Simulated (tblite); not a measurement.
**BH2SO2 (SMILES OB(O)[S]) at GFN1-xTB**

Aim: the vertical electron affinity of BH2SO2 at GFN1-xTB, from 2 runs. The job is set up through a Python script.

The results are computed with tblite 0.8.0.

10 further runs of the same task are left out: 3 that didn't finish, 7 set aside as unsound or not needed.

## 1. The system as given

BH2SO2 has 6 atoms, charge 0, and is taken as a doublet. SMILES: `OB(O)[S]`. Geometry: relaxed at PBE0-D4/def2-TZVP. This is one conformer, not always the lowest.

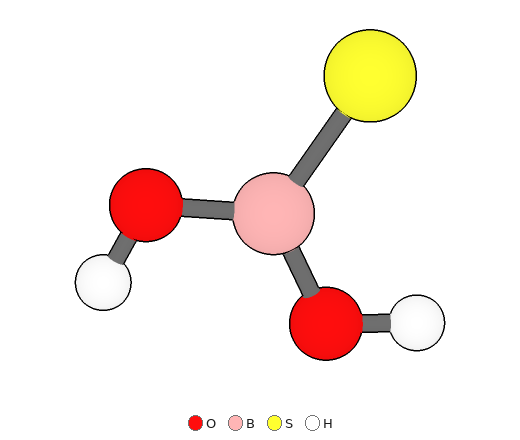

Viewed from a chosen angle; oxygen red, boron pink, sulfur yellow, hydrogen white.

## 2. Energy and gradient at GFN1-xTB

The input, xtb_job.py:

```python
# GFN1-xTB energy and gradient
import json
import numpy as np
from tblite.interface import Calculator

symbols = ["O", "B", "O", "S", "H", "H"]
numbers = np.array([8, 5, 8, 16, 1, 1])
positions = np.array([  # bohr
    [0.315206, 1.981000, -0.721119],
    [-0.249066, -0.442763, -0.040062],
    [1.143473, -1.622519, 1.756311],
    [-2.848384, -2.172996, -1.483435],
    [-0.749276, 2.694372, -2.002354],
    [2.467982, -0.558225, 2.403354],
])

xtb = Calculator("GFN1-xTB", numbers, positions, charge=0, uhf=1)
wfn = xtb.singlepoint()

print(f"total energy: {wfn.get('energy') * 627.5095:.8f} kcal/mol")
eps = np.atleast_2d(wfn.get("orbital-energies")) * 27.211386
occ = np.atleast_2d(wfn.get("orbital-occupations"))
filled = occ.sum(axis=0) if eps.shape[0] == 1 else occ[0]
homo = np.nonzero(filled > 0.5)[0].max()
print(f"HOMO {eps[0, homo]:.4f} eV")
if homo + 1 < eps.shape[1]:
    print(f"LUMO {eps[0, homo + 1]:.4f} eV, gap {eps[0, homo + 1] - eps[0, homo]:.4f} eV")
mu = wfn.get("dipole") * 2.541746
print(f"dipole: {np.linalg.norm(mu):.4f} D, components " + " ".join(f"{c:.4f}" for c in mu))
q = wfn.get("charges")
g = wfn.get("gradient")
print("atom     charge      dE/dx        dE/dy        dE/dz   (Eh/bohr)")
for i, s in enumerate(symbols):
    print(f"{s:<2}{i + 1:<3} {q[i]:9.4f} {g[i, 0]:12.7f} {g[i, 1]:12.7f} {g[i, 2]:12.7f}")
print(f"gradient norm {np.linalg.norm(g):.6f} Eh/bohr")
out = {k: np.asarray(wfn.get(k)).tolist() for k in ("energy", "gradient", "charges", "dipole", "orbital-energies", "orbital-occupations")}
out.update(symbols=symbols, positions=(positions * 0.529177210903).tolist())
json.dump(out, open("results.json", "w"))
```

Command:

```console
$ python xtb_job.py
```

What it wrote:

```text
------------------------------------------------------------
  cycle        total energy    energy error   density error
------------------------------------------------------------
      1     -15.43189588160  -1.5520798E+01   6.8498635E-01
      2     -15.62092556106  -1.8902968E-01   3.2435823E-01
      3     -15.62817836578  -7.2528047E-03   1.2363702E-01
      4     -15.62807187823   1.0648755E-04   3.9768092E-02
      5     -15.62968744662  -1.6155684E-03   2.3994870E-02
      6     -15.63001283578  -3.2538916E-04   1.5365660E-02
      7     -15.63033591721  -3.2308143E-04   8.9448525E-05
      8     -15.63033584280   7.4409243E-08   2.6062072E-04
      9     -15.63033591212  -6.9322471E-08   1.1552455E-04
     10     -15.63033592896  -1.6835509E-08   1.7063329E-05
------------------------------------------------------------

 total:                                   0.004 sec
total energy: -9808.18428361 kcal/mol
HOMO -11.1558 eV
LUMO -4.6806 eV, gap 6.4753 eV
dipole: 2.4817 D, components 0.4414 2.3268 -0.7416
atom     charge      dE/dx        dE/dy        dE/dz   (Eh/bohr)
O 1     -0.5805   -0.0001503   -0.0048367    0.0022153
B 2      0.5916    0.0108819    0.0106068    0.0044014
O 3     -0.5654   -0.0057529   -0.0017008   -0.0042257
S 4     -0.1584   -0.0040934   -0.0044887   -0.0014141
H 5      0.3511   -0.0007415   -0.0010837   -0.0001221
H 6      0.3616   -0.0001438    0.0015031   -0.0008548
gradient norm 0.019394 Eh/bohr
```

Wall time 0.16 s (1 thread of Intel Xeon Platinum 8259CL at 2.50GHz (Skylake/Cascade Lake), shared host).

## 3. The singlet anion: energy and one-electron properties at GFN1-xTB

The input, run.py:

```python
import json
import numpy as np
from tblite.interface import Calculator
from tblite.interface import symbols_to_numbers

geometry = """
O      0.166800     1.048300    -0.381600
B     -0.131800    -0.234300    -0.021200
O      0.605100    -0.858600     0.929400
S     -1.507300    -1.149900    -0.785000
H     -0.396500     1.425800    -1.059600
H      1.306000    -0.295400     1.271800
"""
lines = [l.split() for l in geometry.strip().splitlines()]
symbols = [l[0] for l in lines]
numbers = np.array(symbols_to_numbers(symbols))
positions = np.array([l[1:4] for l in lines], float) / 0.52917721

def energy(solvent=None):
    calculator = Calculator("GFN1-xTB", numbers, positions, charge=-1, uhf=0)
    calculator.set("verbosity", 0)
    if solvent:
        calculator.add("alpb-solvation", solvent)
    return calculator.singlepoint()

sp = energy()
solvents = ["chcl3", "acetone", "ethylacetate", "ether"]
runs = [energy(s) for s in solvents]
print(f"gas phase: E = {sp.get('energy'):.8f} Eh, dipole {np.linalg.norm(sp.get('dipole')) * 2.541746:.3f} D")
print("solvent          dG(solv)/eV   dipole/D")
for s, x in zip(solvents, runs):
    print(f"{s:<14} {(x.get('energy') - sp.get('energy')) * 27.211386:12.4f} {np.linalg.norm(x.get('dipole')) * 2.541746:12.3f}")
out = {k: np.asarray(sp.get(k)).tolist() for k in ("energy", "gradient", "charges", "dipole", "orbital-energies", "orbital-occupations")}
out.update(symbols=symbols, positions=(positions * 0.529177210903).tolist(), state_energies=[float(x.get("energy")) for x in runs], state_dipoles=[float(np.linalg.norm(x.get("dipole"))) for x in runs])
json.dump(out, open("results.json", "w"))
```

Command:

```console
$ python run.py
```

What it wrote:

```text
gas phase: E = -15.87288435 Eh, dipole 8.558 D
solvent          dG(solv)/eV   dipole/D
chcl3               -2.3599        8.937
acetone             -2.1709        8.914
ethylacetate        -2.3604        8.928
ether               -2.1545        8.929
```

Run time: 0.16 s. Hardware: 1 thread of Intel Xeon Platinum 8259CL at 2.50GHz (Skylake/Cascade Lake), shared host.

Atomic charges (e):

| atom | Mulliken |
| --- | --- |
| O1 | -0.640 |
| B2 | +0.516 |
| O3 | -0.607 |
| S4 | -0.838 |
| H5 | +0.284 |
| H6 | +0.286 |

## 4. Summary of results

At GFN1-xTB:

| quantity | value |
| --- | --- |
| doublet BH2SO2: total energy | -15.63034 Eh |
| doublet BH2SO2: dipole moment | 2.48 D |
| doublet BH2SO2: HOMO energy (as the program lists it) | -11.16 eV |
| doublet BH2SO2: LUMO energy (as the program lists it) | -4.68 eV |
| doublet BH2SO2: largest force on an atom | 0.814 eV/Å |
| singlet anion: total energy | -15.87288 Eh |
| singlet anion: HOMO energy | -2.51 eV |
| singlet anion: LUMO energy | 2.12 eV |
| singlet anion: HOMO–LUMO gap | 4.63 eV |
| singlet anion: largest force on an atom | 5.292 eV/Å |
| vertical electron affinity (to the singlet anion) | 6.600 eV |

What this shows: At fixed nuclei the extra electron is bound by 6.60 eV (637 kJ/mol). The largest force (doublet BH2SO2) is 0.81 eV/Å: the shape isn't a stationary point for this species at this level. A minimal valence basis can't be trusted even for the sign of an electron affinity. No empirical shift is applied, and without it xTB methods put this difference several eV too high. Mulliken charges (singlet anion) run from -0.84 on S4 to +0.52 on B2.
